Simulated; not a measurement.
# Scatterers in a linear Tc chain, part 3 of 4

Wanted: T(E), conductance and thermopower of the chain with each of a few defects.

DFT PBE, plane waves, PAW; relaxation of a chain's period (the session's first sound run).

So far, conductance of the lead as this run defines it (G₀): step 3 (the perfect wire) 6.00.

### 4. Relaxation of the scattering region, 14 atoms, spin collinear, defect CO placed at the side, top site (continued)

Level of this step: DFT PBE, plane waves, PAW; relaxation of a junction in a chain, ends held.

The steps of the relaxation (22 of 23):

```tsv
step	energy less that of the first step (eV)	largest force component (eV/Å)
1	0.0000	3.3254
2	-0.7073	1.8513
3	-0.7508	0.2086
4	-0.7586	0.1488
5	-0.8488	0.9685
6	-1.0500	0.6444
7	-1.2753	0.5837
8	-1.5326	0.4395
9	-1.7779	0.7327
10	-1.9999	0.9274
11	-2.2660	0.8921
13	-2.6201	0.7092
14	-2.7399	0.3969
15	-2.8513	0.5395
16	-2.9118	1.0718
17	-2.9523	0.4460
18	-2.9962	0.1863
19	-3.0219	0.0592
20	-3.0301	0.3788
21	-3.0345	0.2054
22	-3.0349	0.0131
23	-3.0349	0.0098
```

Forces are held to the 4 operations that the run works with; a distortion that breaks them can't arise in this run.

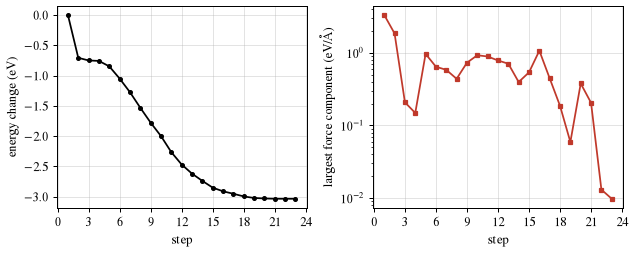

Energy and largest force along the relaxation.

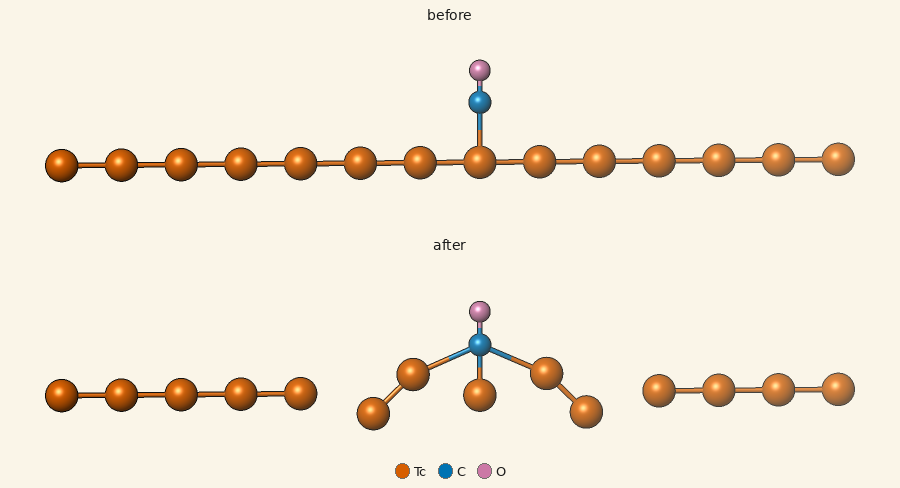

Before and after, at one scale.

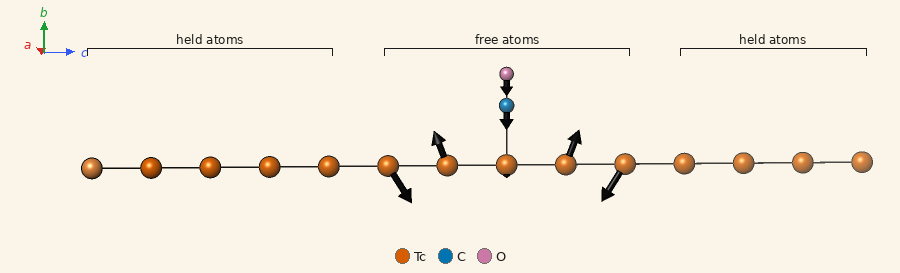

Displacements in the relaxation, exaggerated; the longest in the cell stands for 0.88 Å. Some periodic images of atoms are drawn too.

The atoms that moved most (Å):

```tsv
atom	dx	dy	dz	length
Tc9	0.000	-0.742	-0.470	0.878
Tc5	0.000	-0.742	0.470	0.878
Tc6	0.000	0.659	-0.255	0.707
Tc8	0.000	0.659	0.255	0.707
C13	0.000	-0.452	0.000	0.452
O14	0.000	-0.404	0.000	0.404
Tc7	0.000	-0.104	0.000	0.104
```

Final coordinates:

```cif
data_structure
_symmetry_space_group_name_H-M 'P 1'
_symmetry_Int_Tables_number 1
_cell_length_a 7.5000
_cell_length_b 7.5000
_cell_length_c 26.0230
_cell_angle_alpha 90.000
_cell_angle_beta 90.000
_cell_angle_gamma 90.000
_cell_volume 1463.79
loop_
_atom_site_label
_atom_site_type_symbol
_atom_site_fract_x
_atom_site_fract_y
_atom_site_fract_z
_atom_site_occupancy
Tc1 Tc 0.50000 0.50000 0.00000 1
Tc2 Tc 0.50000 0.50000 0.08333 1
Tc3 Tc 0.50000 0.50000 0.16667 1
Tc4 Tc 0.50000 0.50000 0.25000 1
Tc5 Tc 0.50000 0.40110 0.35141 1
Tc6 Tc 0.50000 0.58787 0.40688 1
Tc7 Tc 0.50000 0.48607 0.50000 1
Tc8 Tc 0.50000 0.58787 0.59312 1
Tc9 Tc 0.50000 0.40110 0.64859 1
Tc10 Tc 0.50000 0.50000 0.75000 1
Tc11 Tc 0.50000 0.50000 0.83333 1
Tc12 Tc 0.50000 0.50000 0.91667 1
C13 C 0.50000 0.72821 0.50000 1
O14 O 0.50000 0.88794 0.50000 1
```

This step gave:

* energy at zero smearing: -65546.8573 eV
* total moment: -2.634 μB
* absolute moment: 12.38 μB

Site moment by atom:

```tsv
atom	site moment (μB)
Tc1	-1.14
Tc2	0.69
Tc3	0.38
Tc4	-1.47
Tc5	0.20
Tc6	-0.17
Tc7	0.25
Tc8	-0.17
Tc9	0.20
Tc10	-1.47
Tc11	0.38
Tc12	0.69
C13	-0.01
O14	-0.01
```

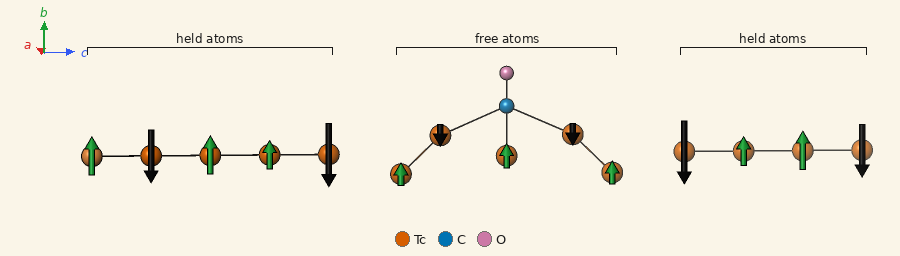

Site moment as arrows, the longest 1.47 μB. Up and down stand for the sign. Arrows give size and sign along the axis of quantisation, drawn up and down the page. Each arrow also spans its atom, so small moments look longer than they are. The two directions have two colours. Some periodic images of atoms are drawn too.

The largest force component on a free atom ends at 0.010 eV/Å, under the limit of 0.03. C ends nearest to O at 1.20 Å, Tc at 1.82 Å, Tc at 2.64 Å and Tc at 2.64 Å. 4 atoms of the wire itself, hydrogen apart, moved by over 0.45 Å, up to 0.88 Å.

### 5. The open system, 14 atoms

This step: DFT PBE, plane waves, PAW; transmission of a junction in a chain.

The cell is now read as a scatterer between two semi-infinite leads, named by two sites one period apart. The scattering states in its self-consistent potential are matched to the leads' states at each energy. One point across is taken, as for a wire in vacuum.

File input.yaml:

```yaml
crystal:
  lattice:
    - [7.5, 0.0, 0.0]
    - [0.0, 7.5, 0.0]
    - [0.0, 0.0, 26.0229557244]
  atoms:
    - { symbol: Tc, position: [0.5, 0.5, 0.0] }
    - { symbol: Tc, position: [0.5, 0.5, 0.083333333] }
    - { symbol: Tc, position: [0.5, 0.5, 0.166666667] }
    - { symbol: Tc, position: [0.5, 0.5, 0.25] }
    - { symbol: Tc, position: [0.5, 0.4010962914, 0.3514122113], spin: 0.2 }
    - { symbol: Tc, position: [0.5, 0.5878731582, 0.4068846026], spin: -0.17 }
    - { symbol: Tc, position: [0.5, 0.4860691398, 0.5], spin: 0.25 }
    - { symbol: Tc, position: [0.5, 0.5878731582, 0.5931153974], spin: -0.17 }
    - { symbol: Tc, position: [0.5, 0.4010962914, 0.6485877887], spin: 0.2 }
    - { symbol: Tc, position: [0.5, 0.5, 0.75] }
    - { symbol: Tc, position: [0.5, 0.5, 0.833333333] }
    - { symbol: Tc, position: [0.5, 0.5, 0.916666667] }
    - { symbol: C, position: [0.5, 0.7282059743, 0.5] }
    - { symbol: O, position: [0.5, 0.88793782, 0.5] }
magnetization:
  spin_polarized: true
kpoints:
  mp_grid: { grid: [1, 1, 5] }
scf:
  occupations: { method: fermi_dirac, width: 0.05 }
hamiltonian:
  xc: pbe
output:
  transmission:
    e_range: [-2, 2]
    de: 0.035
    kmesh: [1, 1]
    reduced_basis: true
    leads: [[11, 0]]
  dos: { projected: true, e_range: [-4, 3] }
  write_potential: true
  write_density: true
  volumetric_format: npy
  elf: true
```

Launch:

```console
dft run input.yaml --threads 4 --pin off --max-ram 8192MiB --backend cpu --events-out ev --progress --plain --runs-dir out
```

Numbers of over 12 decimals in the logs are rounded to 6 here.

Log:

```text
Engine: dft, aarch64-unknown-linux-gnu
Pseudopotentials: kind: paw
Pseudopotential: Tc, paw, valence charge 15, recommended cutoff 500 eV (normal), Tc.paw
Pseudopotential: C, paw, valence charge 4, recommended cutoff 420 eV (normal), C.paw
Pseudopotential: O, paw, valence charge 6, recommended cutoff 420 eV (normal), O.paw
Functional definition: PBE
  parameter kappa = 0.804
  parameter beta = 0.066725
  exchange = pbe_x(kappa = kappa, mu = beta*pi^2/3)
  correlation = pbe_c(beta = beta)
Crystal: 14 atoms, lattice volume = 1463.791 Å³
Basis set: ecut = 500 eV, 37295 PW (Γ)
Bands: 115, of which v1, the nominal top of the filled ones, is band 95 counted from 1 (94 counted from 0)
Symmetry: 4 space group operations
Space group: Pmm2 (ITA 25), of the structure as read, at distance tolerance 1.1e-4 Å
Magnetic group: BNS 25.57 (UNI 155), of the structure as read, at distance tolerance 1.1e-4 Å
k-points: 3 of 5
Non-local potential: Tc, projectors of the file, l = 0: 3, l = 1: 3, l = 2: 2, l = 3: 2
Non-local potential: C, projectors of the file, l = 0: 2, l = 1: 2, l = 2: 1
Non-local potential: O, projectors of the file, l = 0: 2, l = 1: 2, l = 2: 1
PAW form: soft (Blöchl's): semilocal exchange-correlation on the pseudo side does not see the compensation charge
PAW one-centre angular grid: Tc, 590 points (default); XC on 64 Gauss nodes
PAW one-centre angular grid: C, 110 points (default); XC on 64 Gauss nodes
PAW one-centre angular grid: O, 110 points (default); XC on 64 Gauss nodes
Initial density: superposition of atomic densities (neutral atoms: chi_scale 0, normalization atom)
Starting moments: Σ|m| = 0.99 μB on 5 of 14 sites
Initial wavefunctions: pseudopotential atomic-orbital guess
Functional: x = pbe(κ = 0.804, μ = 0.219515), c = pbe(β = 0.066725)
SCF iter   1: F=—  HF=-65560.181181 eV  |F-HF|=—  |Δ(HF+E_count)|=         —  Δρ=2.30e-2 (↑2.29e-2 ↓2.30e-2)  dr2=1.52e2  dr2_m=9.08e-3  M=0.271 μB ∫|m|=0.911 μB  β_m=0.30  ethr=3.10e-3  ⟨swp⟩=7.7  Hψ=2500  notcnv=0
Mixer restart at iter 1: flushing history
preconditioner: auto → LDOS  [metal: Δε(μ)=0.019 eV  Ē_g=3.649 eV  σ=0.050 eV  W_gap=0.09  n_scr=204 (ndim 8)  ℏωp=9.3 eV  f_vac=0.595  D(μ)=18.78/eV (n_scr^D=84)]
spin=Collinear: LDOS preconditioning applied to the charge; magnetization (m = ρ↑ − ρ↓) channel mixes plain (no charge-response kernel on spin).
SCF iter   2: F=—  HF=-65551.212286 eV  |F-HF|=—  |Δ(HF+E_count)|=    8.97e0  Δρ=1.50e-2 (↑1.48e-2 ↓1.50e-2)  dr2=5.68e1  dr2_m=2.75e-2  M=0.567 μB ∫|m|=1.195 μB  β_m=0.51  ethr=3.10e-3  ⟨swp⟩=3.0  Hψ=1260  notcnv=0  defer=6
[...]
SCF 2 converged in 39 iterations: F = -65547.073468 eV  dr2 = 1.65e-8
[...]
WARN: the run's close named another order or size of the moments than the input gives or it holds, and an SCF from ferrimagnetic starting moments (1.28, -2.00, 2.00, -1.72, -2.00, -2.00, 2.00, -2.00, -2.00, 1.72, -2.00, 2.00, 0.00, 0.00 Bohr magnetons, atom by atom) closed 112.10 meV lower in free energy than the state that the run had reached: every number and product of the report is of that SCF, unless a later one [...]
WARN: The output density's exchange-correlation potential varies sharply where the density is thin. Do not read a vacuum level from v_tot or v_xc, or from such a field of the output density. On a cell that repeats whose density bears no net charge and no dipole along the vacuum's axis use v_es (v_loc + v_h of the components); under efield.dipole_correction with no amplitude use v_es + v_field, which holds any externa [...]
SCF converged after 39 iterations
Magnetization: -0.3375 μB (94.8313 up, 95.1687 down)
Absolute magnetization: 14.6621 μB (∫|ρ↑−ρ↓|, with the PAW one-centre terms)
Spin contamination: 5.3498 ħ² per cell (⟨S²⟩ above its minimum at these occupations)
Per-site moments (μB) at R_I (Å): [(0.189158, 0.894539), (-0.842830, 0.894539), (1.224631, 0.894539), (-1.482963, 0.894539), (-0.435494, 0.829747), (0.047173, 0.829747), (0.392081, 0.749111), (-0.365593, 0.829747), (-0.145237, 0.829747), (1.613156, 0.894539), (-1.147335, 0.894539), (0.631571, 0.894539), (-0.010115, 0.494170), (-0.010457, 0.494170)]
Free energy (F): -65547.073468 eV
Harris-Foulkes:  -65547.073468 eV  (|F-HF|=1.34e-8)
Internal energy: -65546.970680 eV  (E = F + TS)
E sigma→0 (E₀):  -65547.022074 eV
Entropy (-TS):   -0.102788 eV (-7.342 meV/atom)
Fermi energy:    -0.994435 eV
--- Per-component energies (eV) ---
  E_band       = -4874.348776
  E_kinetic    = 7775.497297
  E_local      = -50371.998262  (includes V_loc(G=0)·N_el)
  E_nonlocal   = 3520.710947
  E_hartree    = 19663.531452
  E_xc         = -2957.512138
  E_vxc        = -3638.710218  (∫ρ·V_xc dr)
  E_paw        = -39600.148787  (= ΣΔE_a)
  E_vpaw       = -1486.915424  (= ΣTr[D̂ρ^β])
  E_aug_tail   = 0.000684  (compensation charges beyond the density's cutoff)
  E_ewald      = -3577.051872
  E_smearing   = -0.102788  (= −TS)
  E_closure    = -0.000000  (closes the sum)
  Σ components = -65547.073468   (vs F -65547.073468, Δ=0.00e0)
--- Band table (eV; the first three rows and the last of 6) ---
  k-point 0 ↑: bands = [... 91 lower, -1.4555, -1.1569, -1.1052, -0.9730, -0.9099, -0.8185, -0.7147, -0.6931, ... 29 higher]
  k-point 1 ↑: bands = [... 91 lower, -1.4555, -1.1793, -1.1722, -1.1083, -0.8034, -0.7735, -0.7145, -0.6740, ... 29 higher]
  k-point 2 ↑: bands = [... 91 lower, -1.4558, -1.3022, -1.2850, -1.1334, -0.7747, -0.7428, -0.7133, -0.6142, ... 29 higher]
  k-point 2 ↓: bands = [... 91 lower, -1.3664, -1.3484, -1.2022, -1.1116, -0.9968, -0.7473, -0.7209, -0.6977, ... 29 higher]
Error: transmission: the sites of the lead [11, 0] differ in their species, or no multiple of their step up to half the cell repeats the moments and Hubbard potentials there. The run can end with other places, moments or Hubbard potentials than the input shows: name the leads of that state
```

Run time: 9.1 min. Hardware: 4 threads of Arm Neoverse V2, shared host; peak memory 5.3 GiB.

The run ended with an error after its SCF cycle had converged; no result of it is taken.

The program's message: “Error: transmission: the sites of the lead [11, 0] differ in their species, or no multiple of their step up to half the cell repeats the moments and Hubbard potentials there. The run can end with othe …”

(Continued in part 4 of 4.)

[Logs are printed without paths, hosts, clocks, repeated set-up lines and the standing remarks that a program may print on its own settings, such as how far it seeks lower states.]

[Hosts, paths, dates, database ids (printed as entryN), source tags and the programs' standing remarks are cut or masked in the printed files.]
